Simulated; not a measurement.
# Simulated STM of Ir(100)-c(2x2)-Pb surface alloy, part 3 of 3

Aim: Tersoff-Hamann images and vacuum spectra of Ir(100)-c(2x2)-Pb surface alloy.

Plane-wave DFT, PBE, built-in PAW (the session's first sound run).

So far, work function, upper face (eV): step 2 (relaxation) 3.78; step 3 (images and spectra) 3.77.

### Step 4. Varying the input

Level of this step: plane-wave DFT, PBE, built-in PAW; Tersoff-Hamann images.

A run with a changed input: it repeats the earlier run that gave the images with kpoints.mp_grid.grid from [16, 16, 1] to [4, 4, 1]; its output block differs too.

The input, input.yaml:

```yaml
crystal:
  lattice:
    - [3.84, 0.0, 0.0]
    - [0.0, 3.84, 0.0]
    - [0.0, 0.0, 23.14]
  atoms:
    - { symbol: Ir, position: [0.0, 0.5, 0.3673292999] }
    - { symbol: Ir, position: [0.5, 0.0, 0.3673292999] }
    - { symbol: Ir, position: [0.0, 0.0, 0.4503025065] }
    - { symbol: Ir, position: [0.5, 0.5, 0.4503025065] }
    - { symbol: Ir, position: [0.0, 0.5, 0.5328547762] }
    - { symbol: Ir, position: [0.5, 0.0, 0.5328547762] }
    - { symbol: Ir, position: [0.0, 0.0, 0.6144207725] }
    - { symbol: Pb, position: [0.5, 0.5, 0.6515143551] }
kpoints:
  mp_grid: { grid: [4, 4, 1] }
hamiltonian:
  xc: pbe
scf:
  occupations: { method: fermi_dirac, width: 0.05 }
  convergence: { dr2_threshold: 1.0e-09 }
  n_extra_bands: 18
efield:
  axis: 3
  dipole_correction: true
  ramp_position: 0.97
  ramp_width: 0.06
output:
  band_densities: [{ e_range: [-0.4, 0] }, { e_range: [0, 0.4] }]
  write_potential: true
  write_density: true
  volumetric_format: npy
```

On the command line:

```
dft run input.yaml --threads 2 --pin off --max-ram 3072MiB --backend cpu --events-out ev --progress --plain --runs-dir out
```

Numbers of over 12 decimals in the logs are rounded to 6 here.

What it wrote:

```text
[...]
Crystal: 8 atoms, lattice volume = 341.213 Å³
Basis set: ecut = 420 eV, 6717 PW (Γ)
Bands: 85, of which v1, the nominal top of the filled ones, is band 67 counted from 1 (66 counted from 0)
Symmetry: 8 space group operations
[...]
k-points: 6 of 16
[...]
SCF iter   1: F=—  HF=-95449.549838 eV  |F-HF|=—  |Δ(HF+E_count)|=         —  Δρ=1.12e-2  dr2=3.17e0  ethr=1.77e-3  p=0.136 e·Å  D=7.21e-2 V/Å  ΔV_dip=-1.67 eV  dr2_dipole=4.72e-1  V_vac-E_F(+/−)=3.58/5.25 eV  ⟨swp⟩=8.0  Hψ=2348  notcnv=0  defer=11
[...]
SCF iter  12: F=-95449.425708 eV  HF=-95449.425708 eV  |F-HF|=3.20e-10  |Δ(HF+E_count)|=   2.27e-9  Δρ=2.35e-7  dr2=5.32e-10  ethr=1.00e-12  p=0.142 e·Å  D=7.55e-2 V/Å  ΔV_dip=-1.75 eV  dr2_dipole=4.35e-12  V_vac-E_F(+/−)=3.74/5.49 eV  ⟨swp⟩=13.8  Hψ=2085  notcnv=0
SCF 1 converged in 12 iterations: F = -95449.425708 eV  dr2 = 5.32e-10
[...]
SCF converged after 12 iterations
Free energy (F): -95449.425708 eV
[...]
Internal energy: -95449.339944 eV  (E = F + TS)
E sigma→0 (E₀):  -95449.382826 eV
Entropy (-TS):   -0.085764 eV (-10.721 meV/atom)
Fermi energy:    5.473498 eV
Dipole field:    D = 0.075536 V/Å  (p = 0.142436 e·Å, saw-weighted, corrected)
Work function:   Φ+ = 3.7442 eV   Φ− = 5.4921 eV
[...]
--- Band table (eV; the first three rows and the last of 6) ---
  k-point 0: bands = [... 63 lower, 5.5207, 5.7451, 6.1424, 6.3857, 6.3857, 6.4199, 6.4235, 6.8808, ... 14 higher]
  k-point 1: bands = [... 63 lower, 5.0119, 5.3379, 5.4461, 5.5060, 5.6952, 5.7469, 5.8412, 6.3099, ... 14 higher]
  k-point 2: bands = [... 63 lower, 4.2357, 4.3540, 4.3601, 4.8355, 5.0369, 5.3050, 5.6061, 6.0728, ... 14 higher]
  k-point 5: bands = [... 63 lower, 4.8137, 5.3630, 5.3859, 5.7775, 5.7775, 6.0210, 6.0808, 6.3651, ... 14 higher]
--- Band densities, each state counted as filled ---
  window                                       electrons  max residual (eV)  cut levels
  e_range: [-0.4, 0]                            2.750000             4.0e-6           0
  e_range: [0, 0.4]                             4.250000             1.1e-5           0
```

Run time: 21 s. Hardware: 2 threads of Arm Neoverse N1, shared host; peak memory 0.65 GiB.

| quantity | this run | earlier run | difference |
| --- | --- | --- | --- |
| work function, upper face (eV) | 3.744 | 3.770 | -0.026 |
| work function, lower face (eV) | 5.492 | 5.459 | 0.033 |
| dipole along the normal (e·Å) | 0.1424 | 0.1377 | 0.0048 |
| decay constant at -0.4 V (Å⁻¹) | 1.064 | 1.142 | -0.078 |
| corrugation at -0.4 V, setpoint from 2.5 Å (Å) | 0.8900 | 0.5613 | 0.33 |
| decay constant at +0.4 V (Å⁻¹) | 1.076 | 1.060 | 0.016 |
| corrugation at +0.4 V, setpoint from 2.5 Å (Å) | 0.7487 | 0.8192 | -0.071 |

What moves beyond 0.01 in its unit (for the dipole 0.5 % and 5e-5 e·Å, for corrugations under 0.1 Å a tenth of their size): corrugation at -0.4 V, setpoint from 2.5 Å (+0.329 Å), decay constant at -0.4 V (-0.0785 Å⁻¹), corrugation at +0.4 V, setpoint from 2.5 Å (-0.0705 Å), dipole along the normal (+0.00478 e·Å) and work function, lower face (+0.033 eV), among others.

The change shows in the results, which are not taken further.

### Step 5. Varying the input

An input spoilt on purpose, to show how the run answers: it repeats the earlier run that gave the images with scf.mixing to algorithm: anderson, beta: 0.001, ndim: 1, and scf.max_iter set to 50; its output block differs too.

input.yaml: that of step 4 with these lines changed.

```diff
@@ -15,3 +15,3 @@
 kpoints:
-  mp_grid: { grid: [4, 4, 1] }
+  mp_grid: { grid: [16, 16, 1] }
 hamiltonian:
@@ -22,2 +22,4 @@
   n_extra_bands: 18
+  mixing: { algorithm: anderson, beta: 0.001, ndim: 1 }
+  max_iter: 50
 efield:
```

What it wrote:

```text
scf.n_extra_bands = 18 over 67 filled bands (N_el = 133.0): the run solves 85 bands
Engine: dft, aarch64-unknown-linux-gnu
Pseudopotentials: kind: paw
Pseudopotential: Ir, paw, valence charge 17, recommended cutoff 420 eV (normal), Ir.paw
Pseudopotential: Pb, paw, valence charge 14, recommended cutoff 420 eV (normal), Pb.paw
Functional definition: PBE
  parameter kappa = 0.804
  parameter beta = 0.066725
  exchange = pbe_x(kappa = kappa, mu = beta*pi^2/3)
  correlation = pbe_c(beta = beta)
Crystal: 8 atoms, lattice volume = 341.213 Å³
Basis set: ecut = 420 eV, 6717 PW (Γ)
Bands: 85, of which v1, the nominal top of the filled ones, is band 67 counted from 1 (66 counted from 0)
Symmetry: 8 space group operations
Space group: P4mm (ITA 99), of the structure as read, at distance tolerance 7.0e-5 Å
k-points: 45 of 256
Non-local potential: Ir, projectors of the file, l = 0: 3, l = 1: 2, l = 2: 2, l = 3: 1
Non-local potential: Pb, projectors of the file, l = 0: 2, l = 1: 2, l = 2: 2, l = 3: 2
PAW form: soft (Blöchl's): semilocal exchange-correlation on the pseudo side does not see the compensation charge
PAW one-centre angular grid: Ir, 590 points (default); XC on 64 Gauss nodes
PAW one-centre angular grid: Pb, 590 points (default); XC on 64 Gauss nodes
Initial density: superposition of atomic densities (neutral atoms: chi_scale 0, normalization atom), corrected by the library's trained network
Initial wavefunctions: pseudopotential atomic-orbital guess
Functional: x = pbe(κ = 0.804, μ = 0.219515), c = pbe(β = 0.066725)
SCF iter   1: F=—  HF=-95449.546999 eV  |F-HF|=—  |Δ(HF+E_count)|=         —  Δρ=9.82e-3  dr2=2.19e0  ethr=1.77e-3  p=0.136 e·Å  D=7.21e-2 V/Å  ΔV_dip=-1.67 eV  dr2_dipole=2.46e-1  V_vac-E_F(+/−)=3.60/5.27 eV  ⟨swp⟩=8.0  Hψ=17287  notcnv=0  defer=90
efield: sawtooth ramp at fractional position 0.9700 (set: `efield.ramp_position`, or a place that a band, a saddle search or an elastic batch's reference lends), width 0.0600; the density the first Hamiltonian is built on has a dipole p = 0.136 e·Å; the dipole correction subtracts the counter field D = 7.21e-2 V/Å, which shifts the + side's vacuum level by -1.67 eV against the − side's; the planar-averaged density in the ramp window peaks in size at 3.1e-5 e/Å³
preconditioner: auto → LDOS  [metal: Δε(μ)=0.008 eV  Ē_g=8.814 eV  σ=0.050 eV  W_gap=0.04  n_scr=80 (ndim 1)  ℏωp=17.6 eV  f_vac=0.569  D(μ)=8.05/eV (n_scr^D=50)  β=0.001 kept]
SCF iter   2: F=—  HF=-95449.547842 eV  |F-HF|=—  |Δ(HF+E_count)|=   8.42e-4  Δρ=9.83e-3  dr2=2.19e0  ethr=1.65e-3  p=0.136 e·Å  D=7.21e-2 V/Å  ΔV_dip=-1.67 eV  dr2_dipole=2.55e-1  V_vac-E_F(+/−)=3.60/5.27 eV  ⟨swp⟩=1.0  Hψ=4410  notcnv=0  defer=93
[...]
SCF iter   7: F=—  HF=-95449.547141 eV  |F-HF|=—  |Δ(HF+E_count)|=   6.15e-5  Δρ=9.78e-3  dr2=2.17e0  ethr=1.64e-3  p=0.136 e·Å  D=7.21e-2 V/Å  ΔV_dip=-1.67 eV  dr2_dipole=2.52e-1  V_vac-E_F(+/−)=3.60/5.27 eV  ⟨swp⟩=1.1  Hψ=3564  notcnv=0  defer=93
SCF iter   8: F=—  HF=-95449.547373 eV  |F-HF|=—  |Δ(HF+E_count)|=   2.32e-4  Δρ=9.77e-3  dr2=2.17e0  ethr=1.63e-3  p=0.136 e·Å  D=7.21e-2 V/Å  ΔV_dip=-1.67 eV  dr2_dipole=2.52e-1  V_vac-E_F(+/−)=3.60/5.27 eV  ⟨swp⟩=1.1  Hψ=3552  notcnv=0  defer=94
SCF iter   9: F=—  HF=-95449.547683 eV  |F-HF|=—  |Δ(HF+E_count)|=   3.10e-4  Δρ=9.76e-3  dr2=2.16e0  ethr=1.63e-3  p=0.136 e·Å  D=7.21e-2 V/Å  ΔV_dip=-1.67 eV  dr2_dipole=2.51e-1  V_vac-E_F(+/−)=3.60/5.27 eV  ⟨swp⟩=1.1  Hψ=3562  notcnv=0  defer=94
[...]
SCF iter  44: F=—  HF=-95449.540717 eV  |F-HF|=—  |Δ(HF+E_count)|=   1.26e-4  Δρ=9.42e-3  dr2=2.02e0  ethr=1.52e-3  p=0.136 e·Å  D=7.21e-2 V/Å  ΔV_dip=-1.67 eV  dr2_dipole=2.37e-1  V_vac-E_F(+/−)=3.61/5.28 eV  ⟨swp⟩=1.1  Hψ=3559  notcnv=0  defer=98
SCF iter  45: F=—  HF=-95449.540589 eV  |F-HF|=—  |Δ(HF+E_count)|=   1.27e-4  Δρ=9.41e-3  dr2=2.02e0  ethr=1.52e-3  p=0.136 e·Å  D=7.21e-2 V/Å  ΔV_dip=-1.67 eV  dr2_dipole=2.37e-1  V_vac-E_F(+/−)=3.61/5.28 eV  ⟨swp⟩=1.2  Hψ=3630  notcnv=0  defer=98
SCF iter  46: F=—  HF=-95449.540377 eV  |F-HF|=—  |Δ(HF+E_count)|=   2.12e-4  Δρ=9.40e-3  dr2=2.01e0  ethr=1.52e-3  p=0.136 e·Å  D=7.21e-2 V/Å  ΔV_dip=-1.67 eV  dr2_dipole=2.37e-1  V_vac-E_F(+/−)=3.61/5.28 eV  ⟨swp⟩=1.3  Hψ=3628  notcnv=0  defer=98
SCF iter  47: F=—  HF=-95449.540253 eV  |F-HF|=—  |Δ(HF+E_count)|=   1.25e-4  Δρ=9.39e-3  dr2=2.01e0  ethr=1.51e-3  p=0.136 e·Å  D=7.21e-2 V/Å  ΔV_dip=-1.67 eV  dr2_dipole=2.36e-1  V_vac-E_F(+/−)=3.61/5.28 eV  ⟨swp⟩=1.2  Hψ=3550  notcnv=0  defer=98
SCF iter  48: F=—  HF=-95449.538434 eV  |F-HF|=—  |Δ(HF+E_count)|=   1.82e-3  Δρ=9.38e-3  dr2=2.00e0  ethr=1.51e-3  p=0.136 e·Å  D=7.21e-2 V/Å  ΔV_dip=-1.67 eV  dr2_dipole=2.36e-1  V_vac-E_F(+/−)=3.61/5.28 eV  ⟨swp⟩=11.5  Hψ=17656  notcnv=0
SCF iter  49: F=—  HF=-95449.538285 eV  |F-HF|=—  |Δ(HF+E_count)|=   1.48e-4  Δρ=9.37e-3  dr2=2.00e0  ethr=1.51e-3  p=0.136 e·Å  D=7.21e-2 V/Å  ΔV_dip=-1.67 eV  dr2_dipole=2.36e-1  V_vac-E_F(+/−)=3.61/5.28 eV  ⟨swp⟩=2.0  Hψ=8499  notcnv=0
SCF iter  50: F=—  HF=-95449.538136 eV  |F-HF|=—  |Δ(HF+E_count)|=   1.49e-4  Δρ=9.36e-3  dr2=2.00e0  ethr=1.50e-3  p=0.136 e·Å  D=7.21e-2 V/Å  ΔV_dip=-1.67 eV  dr2_dipole=2.35e-1  V_vac-E_F(+/−)=3.61/5.28 eV  ⟨swp⟩=2.0  Hψ=8640  notcnv=0
WARN: efield: at this solve's end the planar-averaged density reaches 2.66e-5 e/Å³ inside the ramp window [0.9268, 0.0732] (bound 1e-5 e/Å³); the window's nearer edge stands 6.37 Å from this solve's nearest atom along the axis. Its work functions, free energy, forces, stress, dipole, levels and responses can be off, and this figure does not tell by how much. A short vacuum, a low `basis.ecutwfc` or `basis.ecutrho_ratio` and negative occupations (`scf.occupations.method`) can put density there. See the manual's quickstart, § The vacuum guard
Error: did not converge after 50 iterations: dr2 = 2.00e0 (threshold 1.00e-9), under the density mixer `anderson`; raise `scf.max_iter`, which need not help a stalled SCF, or adjust the mixing (`scf.mixing`) or, under a smearing, its width (`scf.occupations.width`, in either direction: another width is another result); this SCF holds its density and magnetisation to the symmetry operations that it keeps, and cannot e [...]
```

The job ended after 4.8 min (2 threads; peak memory 1.1 GiB).

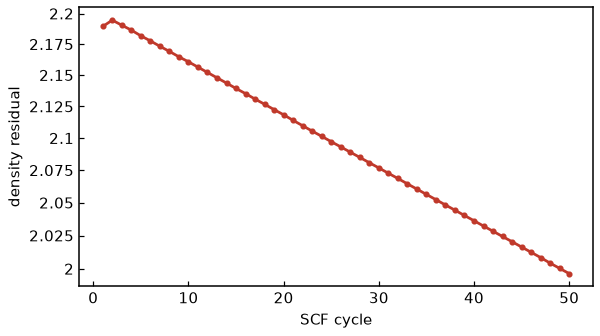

Residual by cycle in this run.

No converged result was reached; the numbers in the log don't describe the system.

After 50 cycles the residual stands at 2.0, against 2.1 at cycle 26 and a least value of 2.0. The cap of 50 cycles in the input ended the loop.

The program's message: “Error: did not converge after 50 iterations: dr2 = 2.00e0 (threshold 1.00e-9), under the density mixer `anderson`; raise `scf.max_iter`, which need not help a stalled SCF, or adjust the mixing (`scf.m …”

The fault put into the input: mixing far too weak.

### Step 6. Results

```json
{"work function": "3.77 eV", "filled states, sample bias -0.05 V, setpoint the mean density at 4 Å": "corrugation 1.7 Å, highest over Pb", "filled states, sample bias -0.4 V, setpoint the mean density at 2.5 Å": "corrugation 0.56 Å, highest over Pb", "filled states, sample bias -0.4 V, setpoint the mean density at 4 Å": "corrugation 0.20 Å, highest over Pb", "filled states, sample bias -1.2 V, setpoint the mean density at 2.5 Å": "corrugation 0.21 Å, highest over Pb", "filled states, sample bias -1.2 V, setpoint the mean density at 4 Å": "corrugation 0.083 Å, highest over Ir", "empty states, sample bias +0.05 V, setpoint the mean density at 2.5 Å": "corrugation 0.88 Å, highest over Pb", "empty states, sample bias +0.05 V, setpoint the mean density at 4 Å": "corrugation 0.42 Å, highest over Pb", "empty states, sample bias +0.4 V, setpoint the mean density at 2.5 Å": "corrugation 0.82 Å, highest over Pb", "empty states, sample bias +0.4 V, setpoint the mean density at 4 Å": "corrugation 0.36 Å, highest over Pb", "empty states, sample bias +1.2 V, setpoint the mean density at 2.5 Å": "corrugation 0.61 Å, highest over Pb", "empty states, sample bias +1.2 V, setpoint the mean density at 4 Å": "corrugation 0.33 Å, highest over Pb"}
```

What this shows: The bright spots lie over Pb or, by bias and height, over Ir in the filled states and over Pb in the empty states, with corrugations from 0.083 to 1.7 Å. Between 3 and 5 Å the density falls as exp(−2κz) with κ from 1.01 to 1.37 Å⁻¹, so the current drops by a factor of 7.5 to 16 per ångström. Windows of 0.1 eV or less hold few states of the mesh, so their images are sensitive to sampling. The Tersoff-Hamann model takes an s-wave tip and leaves out forces between tip and sample. Images nearer than 3 Å are at the edge of what it can describe. The in-plane cell was held at the value typed in, not relaxed. Spin-orbit coupling is left out, which matters for the bands of elements this heavy.

[Logs are printed without paths, hosts, clocks, repeated set-up lines and the standing remarks that a program may print on its own settings, such as how far it seeks lower states.]

[Hosts, paths, dates, database ids (printed as entryN), source tags and the programs' standing remarks are cut or masked in the printed files.]
